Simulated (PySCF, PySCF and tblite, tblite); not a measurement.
# pivalic acid (C₅H₁₀O₂): a path driven as a shift of bonds, and NMR exchange

How fast is a shift of bonds in pivalic acid (C₅H₁₀O₂) (`CC(C)(C)C(=O)O`), and when do the exchanging lines merge?

Computed with tblite 0.8.0 (tight binding) and PySCF 2.14.0 (DFT, with response routines of our own); each step states its level. Atoms count from 0 throughout.

### Step 1. The starting structure

17 atoms, charge 0, multiplicity 1; geometry from: force field or distance geometry start.

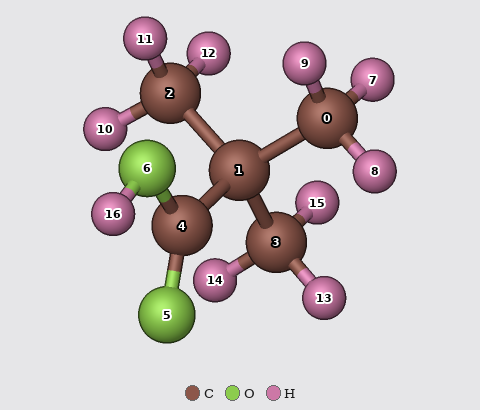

The starting geometry (carbon brown, oxygen green, hydrogen pink), atoms numbered.

### Step 2. GFN2-xTB relaxation, start minimum

Job settings and geometry (Å):

```
{"job": {"xc": "GFN2-xTB", "basis": "xTB", "kind": "relax"}, "charge": 0, "multiplicity": 1}
C      0.299000     1.357400     0.648700
C     -0.117500     0.039400    -0.018600
C     -0.465400    -1.008100     1.062900
C     -1.331100     0.279200    -0.923500
C      1.045800    -0.487600    -0.840800
O      1.041600    -0.694800    -2.053200
O      2.163800    -0.719400    -0.133900
H     -0.534900     1.793500     1.224300
H      0.604700     2.092600    -0.100900
H      1.127700     1.227000     1.343500
H     -0.719100    -1.973100     0.601400
H      0.351300    -1.175900     1.757100
H     -1.345800    -0.681400     1.658600
H     -1.101100     1.002600    -1.702400
H     -1.644800    -0.645700    -1.410300
H     -2.188100     0.648800    -0.329900
H      2.806800    -1.042500    -0.792800
```

Run with:

```
OMP_NUM_THREADS=1 python ens_run.py task.json out
```

The driver reads the study from task.json and runs its stages one after another.

What it wrote:

```text
step      E/eV     max force
  0    -651.80882    1.967
  1    -651.83229    2.380
  2    -651.86618    0.318
  3    -651.87275    0.332
  4    -651.88680    0.240
  5    -651.89085    0.179
  6    -651.89521    0.103
  7    -651.89602    0.094
  8    -651.89668    0.082
  9    -651.89734    0.073
 10    -651.89797    0.059
 11    -651.89835    0.042
 12    -651.89862    0.038
 13    -651.89892    0.052
 14    -651.89933    0.057
 15    -651.89975    0.048
 16    -651.90008    0.040
 17    -651.90034    0.037
 18    -651.90056    0.040
 19    -651.90071    0.026
 20    -651.90080    0.022
 21    -651.90086    0.019
 22    -651.90091    0.019
 23    -651.90096    0.019
 24    -651.90101    0.021
 25    -651.90106    0.021
 26    -651.90113    0.022
 27    -651.90121    0.025
 28    -651.90130    0.026
 29    -651.90138    0.025
 30    -651.90147    0.025
 31    -651.90156    0.024
 32    -651.90165    0.021
 33    -651.90172    0.016
 34    -651.90176    0.011
 35    -651.90178    0.009
 36    -651.90179    0.007
 37    -651.90179    0.006
 38    -651.90180    0.007
 39    -651.90181    0.011
 40    -651.90183    0.013
 41    -651.90186    0.012
 42    -651.90187    0.011
 43    -651.90189    0.008
 44    -651.90190    0.009
 45    -651.90191    0.009
 46    -651.90191    0.007
 47    -651.90192    0.003
 48    -651.90192    0.002
```

Relaxing gained 0.093 eV and moved the atoms by 0.05 Å on average (rms).

### Step 3. Relaxed scan, to the middle

Job settings and geometry (Å):

```
{"job": {"xc": "GFN2-xTB", "basis": "xTB", "coordinate": [["d", [16, 6], 1], ["d", [16, 5], -1]], "kind": "drive"}, "charge": 0, "multiplicity": 1}
C      0.299423     1.353498     0.645388
C     -0.134816     0.041491    -0.017679
C     -0.466255    -1.004393     1.052873
C     -1.340746     0.276132    -0.925481
C      1.025411    -0.480236    -0.851463
O      1.004750    -0.681925    -2.035721
O      2.123569    -0.706321    -0.115163
H     -0.513209     1.744104     1.253362
H      0.554529     2.095262    -0.108455
H      1.165661     1.190005     1.281164
H     -0.758307    -1.944472     0.589603
H      0.395669    -1.182199     1.690756
H     -1.290820    -0.651624     1.667872
H     -1.097672     1.000574    -1.698388
H     -1.633018    -0.649777    -1.413982
H     -2.179796     0.648951    -0.343714
H      2.838628    -1.037041    -0.680881
```

What it wrote:

```text
point  coordinate     E/eV
  0     -1.191     -651.87271
  1     -1.043     -651.78593
  2     -0.896     -651.64068
  3     -0.745     -651.43752
  4     -0.591     -651.17977
  5     -0.420     -650.87945
  6     -0.223     -650.59332
  7     -0.001     -650.46242
```

Hardware: 1 thread of Arm Neoverse V1, shared host.

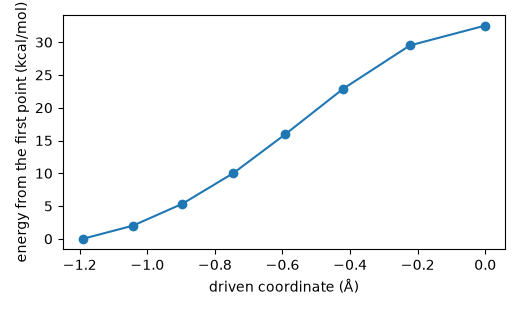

Energy along the scan.

### Step 4. Relaxed scan, from the middle, back

Job settings and geometry (Å):

```
{"job": {"xc": "GFN2-xTB", "basis": "xTB", "coordinate": [["d", [16, 6], 1], ["d", [16, 5], -1]], "kind": "drive"}, "charge": 0, "multiplicity": 1}
C      0.269253     1.373269     0.707648
C     -0.113580     0.044494     0.042260
C     -0.505929    -0.985094     1.110309
C     -1.251364     0.247233    -0.956211
C      1.102595    -0.475312    -0.658733
O      1.196839    -0.719688    -1.897196
O      2.202015    -0.738475    -0.085211
H     -0.571528     1.753184     1.282770
H      0.537033     2.111373    -0.045397
H      1.117201     1.230601     1.372916
H     -0.796116    -1.925270     0.646246
H      0.329860    -1.171741     1.779593
H     -1.345243    -0.612983     1.692239
H     -0.961624     0.959568    -1.724875
H     -1.504258    -0.691258    -1.444012
H     -2.130669     0.624404    -0.439879
H      2.382557    -1.017909    -1.372672
```

What it wrote:

```text
point  coordinate     E/eV
  0     -0.210     -650.57806
  1     -0.396     -650.83959
  2     -0.557     -651.12102
  3     -0.705     -651.37453
  4     -0.845     -651.57856
  5     -0.985     -651.73576
  6     -1.122     -651.83914
  7     -1.260     -651.89366
```

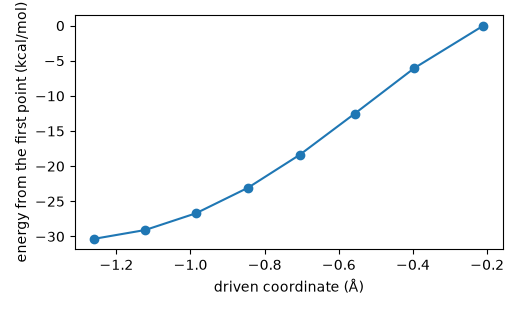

Energy along the scan.

### Step 5. Relaxed scan, from the middle, on

job is that of step 4.

What it wrote:

```text
point  coordinate     E/eV
  0      0.207     -650.57131
  1      0.394     -650.82835
  2      0.556     -651.10940
  3      0.704     -651.35975
  4      0.846     -651.56657
  5      0.984     -651.72031
  6      1.122     -651.82519
  7      1.260     -651.87754
```

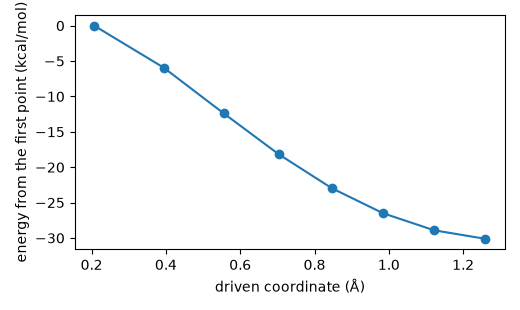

Energy along the scan.

### Step 6. Nudged elastic band, leg 1

Job settings and geometry (Å):

```
{"job": {"xc": "GFN2-xTB", "basis": "xTB", "kind": "neb"}, "charge": 0, "multiplicity": 1}
C      0.309231     1.347238     0.653223
C     -0.139033     0.042581    -0.015076
C     -0.477632    -1.006212     1.050341
C     -1.345195     0.293660    -0.918201
C      1.014153    -0.484865    -0.854830
O      0.988412    -0.679372    -2.040179
O      2.112216    -0.725009    -0.122885
H     -0.499768     1.744817     1.261504
H      0.573599     2.088673    -0.097863
H      1.172696     1.171867     1.289584
H     -0.779553    -1.940841     0.582419
H      0.383986    -1.195891     1.685048
H     -1.297246    -0.649109     1.669352
H     -1.097467     1.020231    -1.687717
H     -1.647758    -0.626777    -1.410805
H     -2.178930     0.670925    -0.331587
H      2.822372    -1.059125    -0.692739
```

What it wrote:

```text
image   E - E0 / eV
  0       0.0000
  1       0.1363
  2       1.4395
  3       0.0927
  4       0.0138
  5       0.0063
  6      -0.0000
```

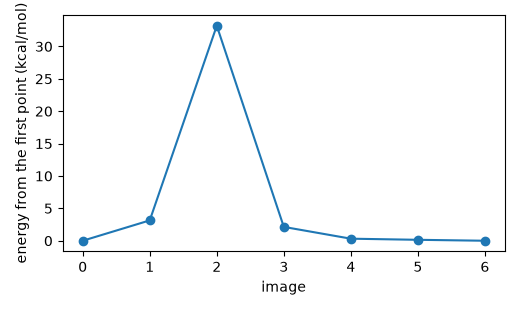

Energy along the band.

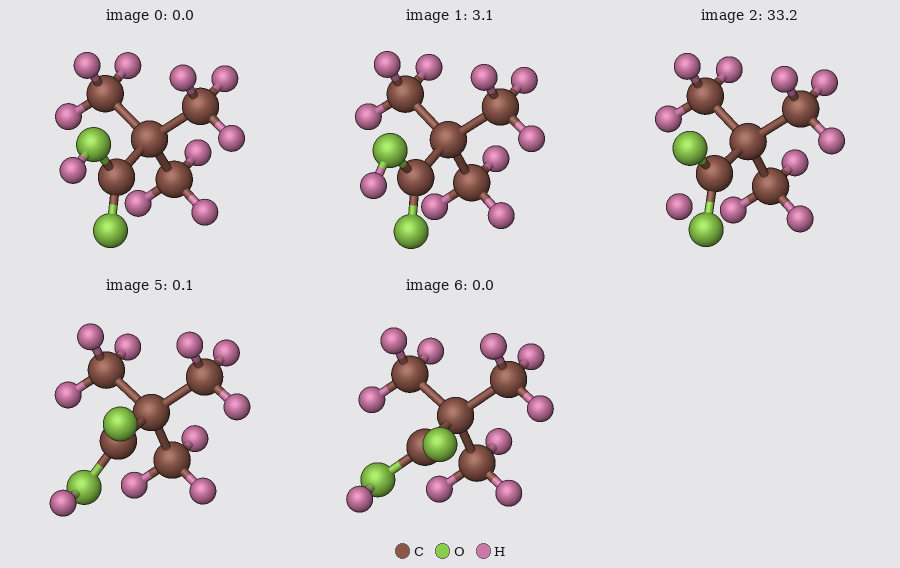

Images along the band, with energies in kcal/mol.

### Step 7. Saddle search, leg 1

Job settings and geometry (Å):

```
{"job": {"xc": "GFN2-xTB", "basis": "xTB", "kind": "saddle"}, "charge": 0, "multiplicity": 1}
C      0.278857     1.369175     0.710094
C     -0.110446     0.042849     0.043497
C     -0.508620    -0.984786     1.110921
C     -1.246027     0.253029    -0.955942
C      1.102569    -0.479985    -0.660281
O      1.196521    -0.703405    -1.902677
O      2.197984    -0.763727    -0.089670
H     -0.560537     1.748172     1.287416
H      0.547604     2.109288    -0.040843
H      1.126817     1.223201     1.374644
H     -0.806137    -1.922357     0.645831
H      0.326557    -1.177477     1.779692
H     -1.344769    -0.603621     1.691493
H     -0.951252     0.965261    -1.722547
H     -1.501636    -0.684148    -1.444079
H     -2.125428     0.633020    -0.442666
H      2.377945    -1.024488    -1.384885
```

What it wrote:

```text
step      E/eV     max force
  0    -650.46244   0.0311
  1    -650.46268   0.0042
  2    -650.46269   0.0238
  3    -650.46269   0.0507
  4    -650.46269   0.0114
  5    -650.46271   0.0127
  6    -650.46272   0.0124
  7    -650.46274   0.0310
  8    -650.46273   0.0064
  9    -650.46275   0.0105
 10    -650.46277   0.0136
 11    -650.46279   0.0095
 12    -650.46282   0.0196
 13    -650.46286   0.0257
 14    -650.46290   0.0279
 15    -650.46294   0.0279
 16    -650.46299   0.0187
 17    -650.46305   0.0392
 18    -650.46311   0.0506
 19    -650.46317   0.0507
 20    -650.46325   0.0443
 21    -650.46335   0.0477
 22    -650.46342   0.0395
 23    -650.46349   0.0458
 24    -650.46355   0.0312
 25    -650.46360   0.0421
 26    -650.46366   0.0180
 27    -650.46369   0.0287
 28    -650.46371   0.0192
 29    -650.46373   0.0159
 30    -650.46374   0.0128
 31    -650.46375   0.0077
 32    -650.46375   0.0045
 33    -650.46375   0.0032
lowest wavenumbers (cm-1): -1768.1 15.1 169.2 184.0 209.5 228.3
```

Point group Cs; 1 imaginary mode, 1768i cm⁻¹, carried by H16. Steps downhill from it reached both ends.

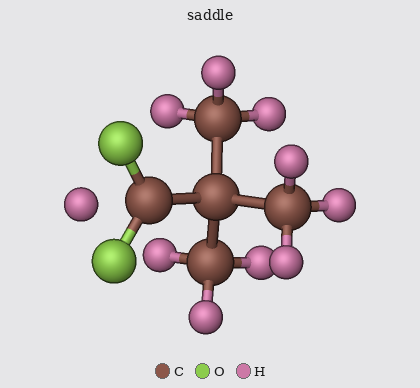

The saddle point.

### Step 8. DFT refinement, start: B3LYP-D3(BJ)/def2-SVP

Job settings and geometry (Å):

```
{"job": {"xc": "B3LYP", "basis": "def2-SVP", "kind": "refine"}, "charge": 0, "multiplicity": 1}
C      0.299423     1.353498     0.645388
C     -0.134816     0.041491    -0.017679
C     -0.466255    -1.004393     1.052873
C     -1.340746     0.276132    -0.925481
C      1.025411    -0.480236    -0.851463
O      1.004750    -0.681925    -2.035721
O      2.123569    -0.706321    -0.115163
H     -0.513209     1.744104     1.253362
H      0.554529     2.095262    -0.108455
H      1.165661     1.190005     1.281164
H     -0.758307    -1.944472     0.589603
H      0.395669    -1.182199     1.690756
H     -1.290820    -0.651624     1.667872
H     -1.097672     1.000574    -1.698388
H     -1.633018    -0.649777    -1.413982
H     -2.179796     0.648951    -0.343714
H      2.838628    -1.037041    -0.680881
```

What it wrote:

```text
step      E/eV     max force
  0     -9436.82703   0.7185
  1     -9436.87231   0.1147
  2     -9436.87275   0.0287
  3     -9436.87276   0.0051
```

Run time: 59 s. Hardware: 1 thread of Arm Neoverse V1, shared host; peak memory 0.61 GiB.

The energy fell by 0.046 eV, and the atoms moved 0.02 Å (root mean square).

DFT refinement, saddle of leg 1: B3LYP-D3(BJ)/def2-SVP:

Job settings and geometry (Å):

```
{"job": {"xc": "B3LYP", "basis": "def2-SVP", "kind": "refine"}, "charge": 0, "multiplicity": 1}
C      0.280194     1.365033     0.670984
C     -0.118386     0.015225     0.051031
C     -0.505451    -0.975349     1.149884
C     -1.260288     0.210434    -0.947108
C      1.099866    -0.476910    -0.665416
O      1.394225    -0.212918    -1.868993
O      2.017899    -1.177856    -0.144944
H     -0.567007     1.780403     1.210989
H      0.579028     2.066849    -0.104457
H      1.108043     1.235816     1.364604
H     -0.798615    -1.929251     0.717387
H      0.335695    -1.146439     1.816721
H     -1.339584    -0.582586     1.725703
H     -0.949087     0.871817    -1.751591
H     -1.553739    -0.742324    -1.381908
H     -2.121170     0.644430    -0.444975
H      2.398377    -0.946372    -1.397911
```

What it wrote:

```text
step      E/eV     max force
  0     -9435.38438   0.7036
  1     -9435.42876   0.5979
  2     -9435.43458   0.2992
  3     -9435.43887   0.0760
  4     -9435.43909   0.0090
```

Run time: 71 s. Hardware: 1 thread of Arm Neoverse V1, shared host; peak memory 0.61 GiB.

Gain 0.055 eV; displacement 0.03 Å root mean square.

[end of part 1 of 2]
